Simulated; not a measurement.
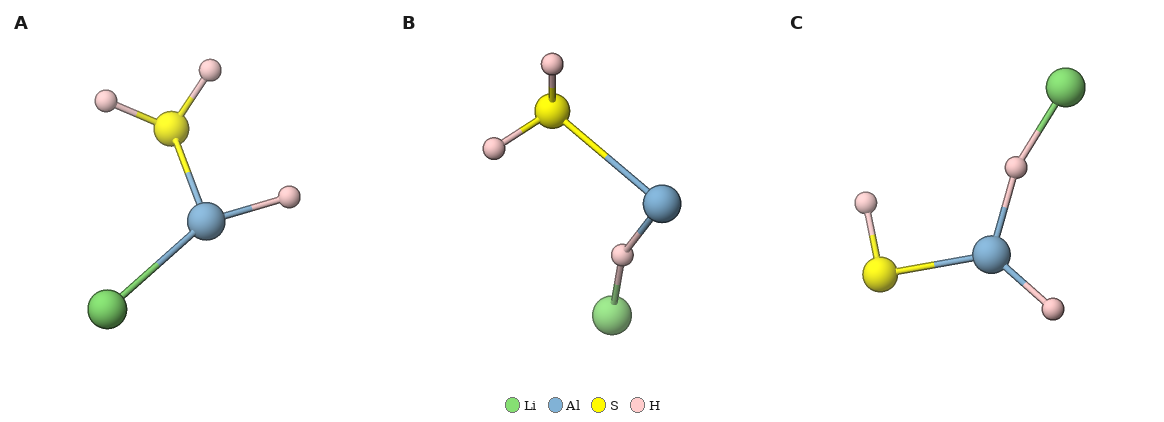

3 stationary structures of one formula. The species has charge +1 and is a spin singlet. Geometries: PBE0-D4/def2-TZVP. Electronic energies: PBE0-D4/def2-TZVPP, without zero-point energy. No frequency run is at hand to confirm each as a minimum.

### Which is lowest in energy, and by how much?

C is lowest (Cs); A lies 27.2 kcal/mol above it (C1), B lies 29.2 kcal/mol above it (C1).

Cost: 3 timed runs behind this (PBE0-D4/def2-TZVPP; inputs of 6 atoms) needed 4.5 to 14 s of wall time each, on 2 threads of Intel Xeon at 2.5 GHz. The hosts were shared, so the times are rough. The program was a development build.
